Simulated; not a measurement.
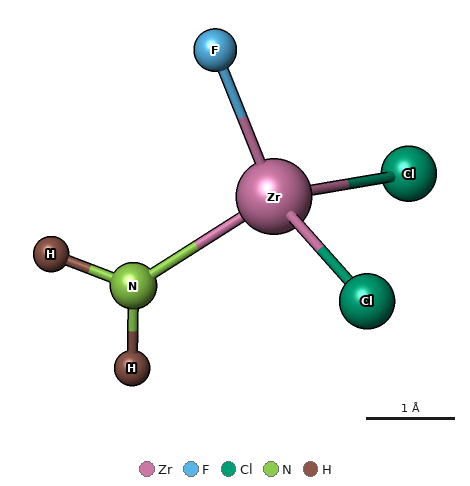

Fig. 1: The input geometry (ball-and-stick view, seen at a tilt). Sticks mark near contacts.

# Molecular dynamics, with input and output: ZrNH2Cl2F (part 1 of 2)

The run: molecular dynamics of ZrNH2Cl2F. Method and program: RHF/def2-SVP.

It belongs to a series of runs on one base structure; here: dynamics from the start.

The program's output:
```
Engine: dft, aarch64-unknown-linux-gnu
Functional definition: HF
  exchange = exact_x
  correlation = 0
1100 factors; integrals over basis functions are off by at most 3.3e-4 eV
mean field evaluation 1: about -30484.1463 eV, gradient 4.9e1 eV
mean field evaluation 2: about -30484.2400 eV, gradient 4.9e1 eV
mean field evaluation 4: about -30489.4326 eV, gradient 2.7e0 eV
mean field evaluation 8: about -30489.4805 eV, gradient 3.0e-1 eV
mean field -30489.48078708 eV, -1120.4677524129 hartree, gradient 7.9e-5 eV, S^2 0.000000; 0 other end points of the search recorded, 0 dependent functions left out
the calculation of the forces begins
reference -30489.48078708 eV, -1120.4677524129 hartree; 32, 32 occupied and 73, 73 virtual orbitals, 1100 factors
md step     0: t =     0.00 fs  T =   300.0 K  F+E_penalty+E_count = -30489.48078708 eV  E_kin = 0.193890 eV  conserved = -30489.28689708 eV  (40 SCF iters)
these checks for a lower state are left out or cut short: starts, cluster_reference, orbital_swaps, neighbouring_geometries, increment
1100 factors; integrals over basis functions are off by at most 3.1e-4 eV
mean field evaluation 16: about -30489.4757 eV, gradient 1.0e0 eV
mean field -30489.47796373 eV, -1120.4676486568 hartree, gradient 9.8e-6 eV, S^2 0.000000; 0 other end points of the search recorded, 0 dependent functions left out
the calculation of the forces begins
reference -30489.47796373 eV, -1120.4676486568 hartree; 32, 32 occupied and 73, 73 virtual orbitals, 1100 factors
md step     1: t =     0.50 fs  T =   295.7 K  F+E_penalty+E_count = -30489.47796373 eV  E_kin = 0.191125 eV  conserved = -30489.28683881 eV  (42 SCF iters)
[... from here on the SCF iterations and repeated set-up lines of each step are left out, up to the last step ...]
md step     2: t =     1.00 fs  T =   284.4 K  F+E_penalty+E_count = -30489.47048156 eV  E_kin = 0.183818 eV  conserved = -30489.28666396 eV  (42 SCF iters)
md step     3: t =     1.50 fs  T =   270.2 K  F+E_penalty+E_count = -30489.46109059 eV  E_kin = 0.174634 eV  conserved = -30489.28645618 eV  (42 SCF iters)
md step     4: t =     2.00 fs  T =   257.9 K  F+E_penalty+E_count = -30489.45302914 eV  E_kin = 0.166710 eV  conserved = -30489.28631885 eV  (42 SCF iters)
md step     5: t =     2.50 fs  T =   250.8 K  F+E_penalty+E_count = -30489.44843363 eV  E_kin = 0.162116 eV  conserved = -30489.28631762 eV  (42 SCF iters)
md step     6: t =     3.00 fs  T =   248.9 K  F+E_penalty+E_count = -30489.44733401 eV  E_kin = 0.160892 eV  conserved = -30489.28644249 eV  (42 SCF iters)
md step     7: t =     3.50 fs  T =   249.4 K  F+E_penalty+E_count = -30489.44780376 eV  E_kin = 0.161187 eV  conserved = -30489.28661686 eV  (42 SCF iters)
md step     8: t =     4.00 fs  T =   248.2 K  F+E_penalty+E_count = -30489.44713431 eV  E_kin = 0.160390 eV  conserved = -30489.28674420 eV  (42 SCF iters)
md step     9: t =     4.50 fs  T =   242.3 K  F+E_penalty+E_count = -30489.44333266 eV  E_kin = 0.156575 eV  conserved = -30489.28675791 eV  (42 SCF iters)
md step    10: t =     5.00 fs  T =   231.3 K  F+E_penalty+E_count = -30489.43616993 eV  E_kin = 0.149521 eV  conserved = -30489.28664883 eV  (42 SCF iters)
md step    11: t =     5.50 fs  T =   218.0 K  F+E_penalty+E_count = -30489.42733376 eV  E_kin = 0.140867 eV  conserved = -30489.28646637 eV  (42 SCF iters)
md step    12: t =     6.00 fs  T =   206.3 K  F+E_penalty+E_count = -30489.41965542 eV  E_kin = 0.133358 eV  conserved = -30489.28629766 eV  (29 SCF iters)
md step    13: t =     6.50 fs  T =   200.4 K  F+E_penalty+E_count = -30489.41574819 eV  E_kin = 0.129519 eV  conserved = -30489.28622874 eV  (29 SCF iters)
md step    14: t =     7.00 fs  T =   201.7 K  F+E_penalty+E_count = -30489.41667323 eV  E_kin = 0.130373 eV  conserved = -30489.28630038 eV  (29 SCF iters)
md step    15: t =     7.50 fs  T =   208.6 K  F+E_penalty+E_count = -30489.42131395 eV  E_kin = 0.134831 eV  conserved = -30489.28648335 eV  (29 SCF iters)
md step    16: t =     8.00 fs  T =   216.8 K  F+E_penalty+E_count = -30489.42683178 eV  E_kin = 0.140141 eV  conserved = -30489.28669077 eV  (42 SCF iters)
md step    17: t =     8.50 fs  T =   221.5 K  F+E_penalty+E_count = -30489.43000162 eV  E_kin = 0.143177 eV  conserved = -30489.28682431 eV  (41 SCF iters)
md step    18: t =     9.00 fs  T =   219.6 K  F+E_penalty+E_count = -30489.42873512 eV  E_kin = 0.141912 eV  conserved = -30489.28682310 eV  (41 SCF iters)
md step    19: t =     9.50 fs  T =   210.9 K  F+E_penalty+E_count = -30489.42302233 eV  E_kin = 0.136328 eV  conserved = -30489.28669448 eV  (41 SCF iters)
md step    20: t =    10.00 fs  T =   198.5 K  F+E_penalty+E_count = -30489.41482143 eV  E_kin = 0.128311 eV  conserved = -30489.28651019 eV  (41 SCF iters)
md step    21: t =    10.50 fs  T =   186.6 K  F+E_penalty+E_count = -30489.40695424 eV  E_kin = 0.120585 eV  conserved = -30489.28636960 eV  (29 SCF iters)
md step    22: t =    11.00 fs  T =   178.3 K  F+E_penalty+E_count = -30489.40158513 eV  E_kin = 0.115241 eV  conserved = -30489.28634407 eV  (29 SCF iters)
md step    23: t =    11.50 fs  T =   174.4 K  F+E_penalty+E_count = -30489.39912285 eV  E_kin = 0.112685 eV  conserved = -30489.28643771 eV  (29 SCF iters)
md step    24: t =    12.00 fs  T =   172.6 K  F+E_penalty+E_count = -30489.39814397 eV  E_kin = 0.111554 eV  conserved = -30489.28658990 eV  (29 SCF iters)
md step    25: t =    12.50 fs  T =   169.6 K  F+E_penalty+E_count = -30489.39630830 eV  E_kin = 0.109594 eV  conserved = -30489.28671480 eV  (29 SCF iters)
md step    26: t =    13.00 fs  T =   162.4 K  F+E_penalty+E_count = -30489.39167957 eV  E_kin = 0.104933 eV  conserved = -30489.28674699 eV  (42 SCF iters)
md step    27: t =    13.50 fs  T =   150.2 K  F+E_penalty+E_count = -30489.38375371 eV  E_kin = 0.097086 eV  conserved = -30489.28666723 eV  (28 SCF iters)
md step    28: t =    14.00 fs  T =   135.0 K  F+E_penalty+E_count = -30489.37377360 eV  E_kin = 0.087268 eV  conserved = -30489.28650565 eV  (29 SCF iters)
md step    29: t =    14.50 fs  T =   120.6 K  F+E_penalty+E_count = -30489.36426207 eV  E_kin = 0.077934 eV  conserved = -30489.28632856 eV  (29 SCF iters)
md step    30: t =    15.00 fs  T =   111.0 K  F+E_penalty+E_count = -30489.35797693 eV  E_kin = 0.071763 eV  conserved = -30489.28621404 eV  (29 SCF iters)
md step    31: t =    15.50 fs  T =   109.0 K  F+E_penalty+E_count = -30489.35669354 eV  E_kin = 0.070476 eV  conserved = -30489.28621749 eV  (29 SCF iters)
md step    32: t =    16.00 fs  T =   114.5 K  F+E_penalty+E_count = -30489.36035162 eV  E_kin = 0.074009 eV  conserved = -30489.28634232 eV  (29 SCF iters)
md step    33: t =    16.50 fs  T =   124.5 K  F+E_penalty+E_count = -30489.36701412 eV  E_kin = 0.080480 eV  conserved = -30489.28653366 eV  (29 SCF iters)
md step    34: t =    17.00 fs  T =   134.6 K  F+E_penalty+E_count = -30489.37372400 eV  E_kin = 0.087021 eV  conserved = -30489.28670319 eV  (29 SCF iters)
md step    35: t =    17.50 fs  T =   141.0 K  F+E_penalty+E_count = -30489.37787399 eV  E_kin = 0.091102 eV  conserved = -30489.28677240 eV  (29 SCF iters)
md step    36: t =    18.00 fs  T =   141.9 K  F+E_penalty+E_count = -30489.37841902 eV  E_kin = 0.091707 eV  conserved = -30489.28671165 eV  (29 SCF iters)
md step    37: t =    18.50 fs  T =   138.9 K  F+E_penalty+E_count = -30489.37631786 eV  E_kin = 0.089759 eV  conserved = -30489.28655881 eV  (29 SCF iters)
md step    38: t =    19.00 fs  T =   135.4 K  F+E_penalty+E_count = -30489.37393940 eV  E_kin = 0.087537 eV  conserved = -30489.28640199 eV  (29 SCF iters)
md step    39: t =    19.50 fs  T =   135.2 K  F+E_penalty+E_count = -30489.37370243 eV  E_kin = 0.087370 eV  conserved = -30489.28633258 eV  (29 SCF iters)
md step    40: t =    20.00 fs  T =   139.7 K  F+E_penalty+E_count = -30489.37667552 eV  E_kin = 0.090284 eV  conserved = -30489.28639201 eV  (29 SCF iters)
md step    41: t =    20.50 fs  T =   147.6 K  F+E_penalty+E_count = -30489.38194135 eV  E_kin = 0.095393 eV  conserved = -30489.28654863 eV  (29 SCF iters)
md step    42: t =    21.00 fs  T =   155.3 K  F+E_penalty+E_count = -30489.38707444 eV  E_kin = 0.100354 eV  conserved = -30489.28672004 eV  (29 SCF iters)
md step    43: t =    21.50 fs  T =   158.7 K  F+E_penalty+E_count = -30489.38940310 eV  E_kin = 0.102581 eV  conserved = -30489.28682162 eV  (29 SCF iters)
md step    44: t =    22.00 fs  T =   155.5 K  F+E_penalty+E_count = -30489.38733419 eV  E_kin = 0.100530 eV  conserved = -30489.28680467 eV  (29 SCF iters)
md step    45: t =    22.50 fs  T =   146.1 K  F+E_penalty+E_count = -30489.38112402 eV  E_kin = 0.094451 eV  conserved = -30489.28667352 eV  (29 SCF iters)
md step    46: t =    23.00 fs  T =   133.6 K  F+E_penalty+E_count = -30489.37281769 eV  E_kin = 0.086337 eV  conserved = -30489.28648112 eV  (29 SCF iters)
md step    47: t =    23.50 fs  T =   122.4 K  F+E_penalty+E_count = -30489.36541235 eV  E_kin = 0.079102 eV  conserved = -30489.28631047 eV  (29 SCF iters)
md step    48: t =    24.00 fs  T =   116.5 K  F+E_penalty+E_count = -30489.36155725 eV  E_kin = 0.075317 eV  conserved = -30489.28624048 eV  (40 SCF iters)
md step    49: t =    24.50 fs  T =   117.6 K  F+E_penalty+E_count = -30489.36233269 eV  E_kin = 0.076027 eV  conserved = -30489.28630607 eV  (29 SCF iters)
md step    50: t =    25.00 fs  T =   124.2 K  F+E_penalty+E_count = -30489.36672258 eV  E_kin = 0.080248 eV  conserved = -30489.28647480 eV  (29 SCF iters)
md step    51: t =    25.50 fs  T =   132.2 K  F+E_penalty+E_count = -30489.37213091 eV  E_kin = 0.085473 eV  conserved = -30489.28665792 eV  (28 SCF iters)
md step    52: t =    26.00 fs  T =   137.7 K  F+E_penalty+E_count = -30489.37574950 eV  E_kin = 0.088993 eV  conserved = -30489.28675699 eV  (28 SCF iters)
md step    53: t =    26.50 fs  T =   138.3 K  F+E_penalty+E_count = -30489.37607166 eV  E_kin = 0.089354 eV  conserved = -30489.28671739 eV  (29 SCF iters)
md step    54: t =    27.00 fs  T =   134.9 K  F+E_penalty+E_count = -30489.37372256 eV  E_kin = 0.087161 eV  conserved = -30489.28656181 eV  (29 SCF iters)
md step    55: t =    27.50 fs  T =   131.1 K  F+E_penalty+E_count = -30489.37110026 eV  E_kin = 0.084719 eV  conserved = -30489.28638169 eV  (29 SCF iters)
md step    56: t =    28.00 fs  T =   131.0 K  F+E_penalty+E_count = -30489.37096987 eV  E_kin = 0.084684 eV  conserved = -30489.28628581 eV  (29 SCF iters)
md step    57: t =    28.50 fs  T =   136.9 K  F+E_penalty+E_count = -30489.37480297 eV  E_kin = 0.088469 eV  conserved = -30489.28633366 eV  (29 SCF iters)
md step    58: t =    29.00 fs  T =   147.6 K  F+E_penalty+E_count = -30489.38186722 eV  E_kin = 0.095367 eV  conserved = -30489.28649985 eV  (29 SCF iters)
md step    59: t =    29.50 fs  T =   159.2 K  F+E_penalty+E_count = -30489.38959606 eV  E_kin = 0.102899 eV  conserved = -30489.28669658 eV  (41 SCF iters)
md step    60: t =    30.00 fs  T =   167.3 K  F+E_penalty+E_count = -30489.39492368 eV  E_kin = 0.108094 eV  conserved = -30489.28682925 eV  (42 SCF iters)
md step    61: t =    30.50 fs  T =   168.5 K  F+E_penalty+E_count = -30489.39575083 eV  E_kin = 0.108907 eV  conserved = -30489.28684384 eV  (42 SCF iters)
md step    62: t =    31.00 fs  T =   162.6 K  F+E_penalty+E_count = -30489.39181155 eV  E_kin = 0.105070 eV  conserved = -30489.28674147 eV  (42 SCF iters)
md step    63: t =    31.50 fs  T =   151.8 K  F+E_penalty+E_count = -30489.38467402 eV  E_kin = 0.098104 eV  conserved = -30489.28657045 eV  (42 SCF iters)
md step    64: t =    32.00 fs  T =   140.2 K  F+E_penalty+E_count = -30489.37699361 eV  E_kin = 0.090589 eV  conserved = -30489.28640418 eV  (29 SCF iters)
md step    65: t =    32.50 fs  T =   131.6 K  F+E_penalty+E_count = -30489.37135652 eV  E_kin = 0.085042 eV  conserved = -30489.28631416 eV  (29 SCF iters)
md step    66: t =    33.00 fs  T =   128.1 K  F+E_penalty+E_count = -30489.36916134 eV  E_kin = 0.082822 eV  conserved = -30489.28633918 eV  (29 SCF iters)
md step    67: t =    33.50 fs  T =   129.3 K  F+E_penalty+E_count = -30489.37002223 eV  E_kin = 0.083558 eV  conserved = -30489.28646394 eV  (29 SCF iters)
md step    68: t =    34.00 fs  T =   132.1 K  F+E_penalty+E_count = -30489.37201641 eV  E_kin = 0.085394 eV  conserved = -30489.28662193 eV  (29 SCF iters)
md step    69: t =    34.50 fs  T =   133.1 K  F+E_penalty+E_count = -30489.37272090 eV  E_kin = 0.085995 eV  conserved = -30489.28672576 eV  (29 SCF iters)
md step    70: t =    35.00 fs  T =   129.7 K  F+E_penalty+E_count = -30489.37056332 eV  E_kin = 0.083852 eV  conserved = -30489.28671166 eV  (29 SCF iters)
md step    71: t =    35.50 fs  T =   122.6 K  F+E_penalty+E_count = -30489.36579620 eV  E_kin = 0.079220 eV  conserved = -30489.28657651 eV  (29 SCF iters)
md step    72: t =    36.00 fs  T =   114.7 K  F+E_penalty+E_count = -30489.36052838 eV  E_kin = 0.074142 eV  conserved = -30489.28638633 eV  (29 SCF iters)
md step    73: t =    36.50 fs  T =   110.6 K  F+E_penalty+E_count = -30489.35769773 eV  E_kin = 0.071453 eV  conserved = -30489.28624461 eV  (28 SCF iters)
md step    74: t =    37.00 fs  T =   113.3 K  F+E_penalty+E_count = -30489.35948351 eV  E_kin = 0.073251 eV  conserved = -30489.28623253 eV  (41 SCF iters)
md step    75: t =    37.50 fs  T =   123.3 K  F+E_penalty+E_count = -30489.36606962 eV  E_kin = 0.079711 eV  conserved = -30489.28635883 eV  (29 SCF iters)
md step    76: t =    38.00 fs  T =   137.6 K  F+E_penalty+E_count = -30489.37550418 eV  E_kin = 0.088946 eV  conserved = -30489.28655790 eV  (29 SCF iters)
md step    77: t =    38.50 fs  T =   151.6 K  F+E_penalty+E_count = -30489.38469094 eV  E_kin = 0.097957 eV  conserved = -30489.28673430 eV  (29 SCF iters)
md step    78: t =    39.00 fs  T =   161.0 K  F+E_penalty+E_count = -30489.39086033 eV  E_kin = 0.104046 eV  conserved = -30489.28681474 eV  (42 SCF iters)
md step    79: t =    39.50 fs  T =   163.9 K  F+E_penalty+E_count = -30489.39272445 eV  E_kin = 0.105948 eV  conserved = -30489.28677610 eV  (42 SCF iters)
md step    80: t =    40.00 fs  T =   161.2 K  F+E_penalty+E_count = -30489.39085972 eV  E_kin = 0.104214 eV  conserved = -30489.28664575 eV  (29 SCF iters)
md step    81: t =    40.50 fs  T =   156.0 K  F+E_penalty+E_count = -30489.38728617 eV  E_kin = 0.100800 eV  conserved = -30489.28648645 eV  (28 SCF iters)
md step    82: t =    41.00 fs  T =   151.8 K  F+E_penalty+E_count = -30489.38447811 eV  E_kin = 0.098105 eV  conserved = -30489.28637302 eV  (29 SCF iters)
md step    83: t =    41.50 fs  T =   151.4 K  F+E_penalty+E_count = -30489.38418861 eV  E_kin = 0.097826 eV  conserved = -30489.28636256 eV  (29 SCF iters)
md step    84: t =    42.00 fs  T =   154.9 K  F+E_penalty+E_count = -30489.38656699 eV  E_kin = 0.100101 eV  conserved = -30489.28646554 eV  (28 SCF iters)
md step    85: t =    42.50 fs  T =   160.0 K  F+E_penalty+E_count = -30489.39001253 eV  E_kin = 0.103378 eV  conserved = -30489.28663429 eV  (29 SCF iters)
md step    86: t =    43.00 fs  T =   162.7 K  F+E_penalty+E_count = -30489.39192872 eV  E_kin = 0.105148 eV  conserved = -30489.28678054 eV  (42 SCF iters)
md step    87: t =    43.50 fs  T =   159.8 K  F+E_penalty+E_count = -30489.39009293 eV  E_kin = 0.103275 eV  conserved = -30489.28681819 eV  (42 SCF iters)
md step    88: t =    44.00 fs  T =   150.5 K  F+E_penalty+E_count = -30489.38397617 eV  E_kin = 0.097265 eV  conserved = -30489.28671140 eV  (42 SCF iters)
md step    89: t =    44.50 fs  T =   137.4 K  F+E_penalty+E_count = -30489.37527249 eV  E_kin = 0.088770 eV  conserved = -30489.28650278 eV  (29 SCF iters)
md step    90: t =    45.00 fs  T =   125.2 K  F+E_penalty+E_count = -30489.36722197 eV  E_kin = 0.080923 eV  conserved = -30489.28629881 eV  (29 SCF iters)
md step    91: t =    45.50 fs  T =   118.8 K  F+E_penalty+E_count = -30489.36297208 eV  E_kin = 0.076762 eV  conserved = -30489.28621040 eV  (29 SCF iters)
md step    92: t =    46.00 fs  T =   120.1 K  F+E_penalty+E_count = -30489.36388855 eV  E_kin = 0.077606 eV  conserved = -30489.28628280 eV  (30 SCF iters)
md step    93: t =    46.50 fs  T =   127.5 K  F+E_penalty+E_count = -30489.36886309 eV  E_kin = 0.082395 eV  conserved = -30489.28646842 eV  (30 SCF iters)
md step    94: t =    47.00 fs  T =   136.7 K  F+E_penalty+E_count = -30489.37502463 eV  E_kin = 0.088361 eV  conserved = -30489.28666327 eV  (29 SCF iters)
md step    95: t =    47.50 fs  T =   143.2 K  F+E_penalty+E_count = -30489.37932403 eV  E_kin = 0.092551 eV  conserved = -30489.28677254 eV  (29 SCF iters)
md step    96: t =    48.00 fs  T =   144.3 K  F+E_penalty+E_count = -30489.38001059 eV  E_kin = 0.093254 eV  conserved = -30489.28675615 eV  (29 SCF iters)
md step    97: t =    48.50 fs  T =   140.3 K  F+E_penalty+E_count = -30489.37728336 eV  E_kin = 0.090647 eV  conserved = -30489.28663637 eV  (29 SCF iters)
md step    98: t =    49.00 fs  T =   133.8 K  F+E_penalty+E_count = -30489.37296678 eV  E_kin = 0.086488 eV  conserved = -30489.28647895 eV  (29 SCF iters)
md step    99: t =    49.50 fs  T =   128.6 K  F+E_penalty+E_count = -30489.36948767 eV  E_kin = 0.083124 eV  conserved = -30489.28636320 eV  (29 SCF iters)
these checks for a lower state are left out or cut short: starts, cluster_reference, orbital_swaps, neighbouring_geometries, increment
1100 factors; integrals over basis functions are off by at most 3.7e-4 eV
mean field evaluation 736: about -30489.3686 eV, gradient 1.8e-5 eV
mean field -30489.36863113 eV, -1120.4636307578 hartree, gradient 1.8e-5 eV, S^2 0.000000; 0 other end points of the search recorded, 0 dependent functions left out
the calculation of the forces begins
reference -30489.36863113 eV, -1120.4636307578 hartree; 32, 32 occupied and 73, 73 virtual orbitals, 1100 factors
1100 factors; integrals over basis functions are off by at most 3.7e-4 eV
mean field -30489.36863113 eV, -1120.4636307578 hartree, gradient 1.8e-5 eV, S^2 0.000000; 1 other end points of the search recorded, 0 dependent functions left out
the calculation of the forces begins
reference -30489.36863113 eV, -1120.4636307578 hartree; 32, 32 occupied and 73, 73 virtual orbitals, 1100 factors
md step   100: t =    50.00 fs  T =   127.3 K  F+E_penalty+E_count = -30489.36863113 eV  E_kin = 0.082282 eV  conserved = -30489.28634938 eV  (41 SCF iters)
```

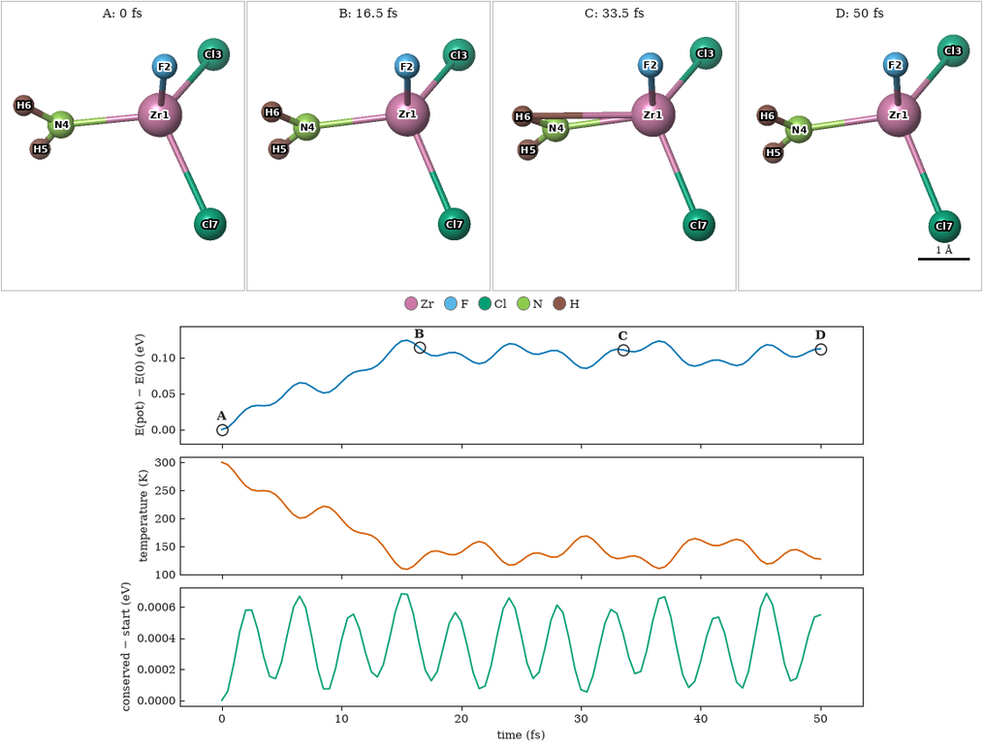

Fig. 2: Frames of the molecular dynamics (ball-and-stick, seen at a tilt) above the curves, on which the letters mark them. The trajectory kept here has 101 frames over 50 fs. The temperature starts at 300 K, ranges from 109 to 300 K and averages 140 K over the second half. The potential energy ends 0.112 eV above its first value. The conserved quantity stays within 0.00069 eV. After an unweighted best fit of the last frame on the first, the root-mean-square displacement is 0.14 Å.

```
Total energy: -30489.36863113 eV, -1120.4636307578 hartree
Atom 0 at     0.013804     0.004966    -0.036559 Å, force     0.207601     0.309494    -0.464235 eV/Å
Atom 1 at     0.123210     0.382787     1.813069 Å, force     0.049958    -0.227400     0.113166 eV/Å
Atom 2 at     2.237064    -0.116313    -1.072368 Å, force    -0.809384     0.068378     0.311240 eV/Å
Atom 3 at    -1.092980     1.594352    -0.569034 Å, force     0.360150    -0.468721    -1.413123 eV/Å
Atom 4 at    -1.405614     1.882884    -1.504680 Å, force     0.257405    -0.233952     0.985173 eV/Å
Atom 5 at    -1.467264     2.198357     0.126318 Å, force    -0.277944     0.535303     0.356032 eV/Å
Atom 6 at    -1.338605    -1.884064    -0.622116 Å, force     0.212214     0.016897     0.111745 eV/Å
Dipole moment:    -0.353002     0.475722    -0.080898 e Å
```

The run behind this (7 atoms in its input) needed 4.9 min of wall time on one thread of Arm Neoverse V1, with a peak memory of 0.22 GiB. Launch command: `dft run input.yaml --threads 1 --pin off --max-ram 2048MiB --backend cpu --events-out ev --progress --plain --runs-dir out`. The host was shared, and the program was a development build.
